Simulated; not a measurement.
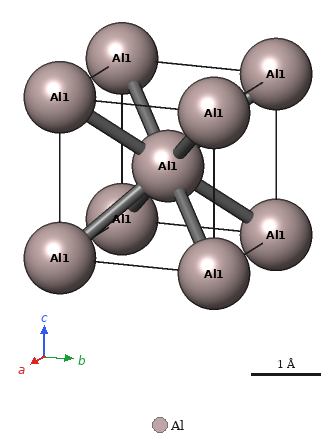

The structure (ball-and-stick view of the cell 2 times as large as that of the calculation, set on its symmetry axes, seen slightly off an axis; atoms are numbered from 1 in the order of the input).

Run report: Al, single-point calculation

- system: Al (Im-3m, 1 atom in the cell)
- method: DFT, PBE, plane waves, norm-conserving potentials

Input file
```yaml
crystal:
  lattice:
    - [-1.2211354462, 1.2211354462, 1.2211354462]
    - [1.2211354462, -1.2211354462, 1.2211354462]
    - [1.2211354462, 1.2211354462, -1.2211354462]
  atoms:
    - { symbol: Al, position: [0.0, 0.0, 0.0] }
kpoints:
  mp_grid: { grid: [18, 18, 18] }
scf:
  occupations: { method: fermi_dirac, width: 0.1 }
  max_iter: "yes please"
hamiltonian:
  xc: pbe
  pseudopotentials: { kind: nc }
output:
  forces: true
  stress: true
  eigenvalues: true
```

Machine: 1 thread of Intel Xeon (Sapphire Rapids), 64 GiB of memory available, shared host.

Run as:
```bash
dft run input.yaml --threads 1 --pin off --max-ram 2048MiB --backend cpu --events-out ev --progress --plain --runs-dir out
```

The program's output
```
Error: YAML parse error: error: line 12 column 13: invalid u64
  --> <input>:12:13
   |
10 | scf:
11 |   occupations: { method: fermi_dirac, width: 0.1 }
12 |   max_iter: "yes please"
   |             ^ invalid u64
13 | hamiltonian:
14 |   xc: pbe
   |
```

What the run reported

```tsv
quantity	value
outcome	refused by the program
space group (tolerance 0.01 Å)	Im-3m (229)
```

The input was spoiled on purpose: a value of the wrong type. The program refused the input: “YAML parse error: error: line 12 column 13: invalid u64 --> <input>:12:13 | 10 | scf: 11 | occupations: { method: fermi_dirac, width: 0.1 } 12 | max_iter: "yes please" | ^ invalid u64 13 | hamiltonian: 14 | xc: pbe |”

Cost: the run behind this lasted 0.03 s of wall time on one thread of Intel Xeon Platinum 8488C (Sapphire Rapids). The machine was shared with other jobs. The program was a development build.
